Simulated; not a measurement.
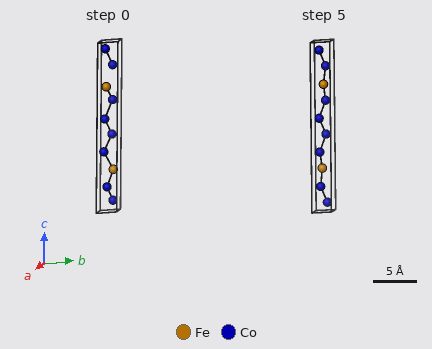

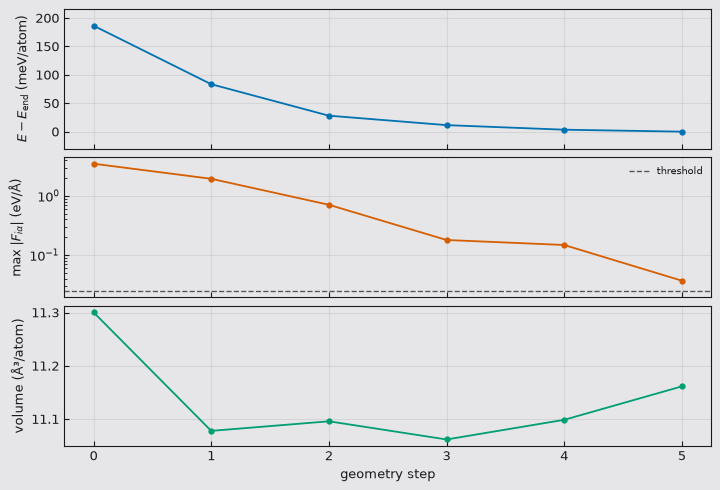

First and last geometry of a relaxation of crystalline FeCo4 (a generated structure, set up in P1) (coarse preliminary run), with the history of the run. The picture is a ball-and-stick view of the cell of the calculation, seen slightly off an axis.

All numbers below come from an electronic-structure code, DFT PBE, scalar-relativistic, plane waves, PAW. Settings: plane-wave cutoff 420 eV; k-point mesh 12 × 12 × 1; occupations gaussian; smearing width 0.2 eV; collinear spin; cell and atoms relaxed; force threshold 0.025 eV/Å; at most 60 steps.

Q: Did the run converge, and what did it change?

A: The run was cut off at its time limit before the relaxation converged, so the last structure is only a point on the way. The energy falls by 186 meV per atom in 5 geometry steps. The largest force component goes from 3.5 to 0.037 eV/Å. The pressure goes from 4.15 to −0.49 GPa. The largest move relative to the cell is that of a Fe atom, 0.69 Å roughly along [−1 −2 0]. Largest moves by element: Fe 0.69 Å, Co 0.45 Å. Cell: a 2.568 → 2.664 Å (+3.8 %), b 2.531 → 2.472 Å (−2.3 %), c 20.082 → 20.112 Å (+0.2 %), α 87.2° → 90.0°, β 92.7° → 90.1°, γ 119.9° → 122.6°. Volume −1.2 %. Near-neighbour distances that change, for instance: Co–Fe 2.440 → 2.935 Å, Co–Fe 2.906 → 2.434 Å, Co–Fe 2.557 → 2.941 Å, Co–Fe 2.089 → 2.431 Å. Within 0.06 Å the space group is P1 at the start and Cmc2_1 at the end; at a tighter tolerance it can be lower.

```tsv
step	E − E(0), meV/atom	largest force component, eV/Å	pressure, GPa	volume, Å³/atom
0	0.00	3.4800	4.15	11.300
1	-102.97	1.9389	2.89	11.078
2	-158.33	0.7067	0.17	11.096
3	-174.94	0.1802	0.73	11.062
4	-182.99	0.1484	0.34	11.099
5	-186.44	0.0371	-0.49	11.161
```

Timing: the PBE cell relaxation behind this (10 atoms in its input) was stopped at its time limit after 9.6 min of wall time on 4 threads of Intel Xeon Platinum 8375C (Ice Lake), with a peak memory of 1.6 GiB. Command: `dft run input.yaml --threads 4 --pin off --max-ram 8192MiB --backend cpu --events-out ev --progress --plain --runs-dir out`. The host was shared, and the program was a development build.
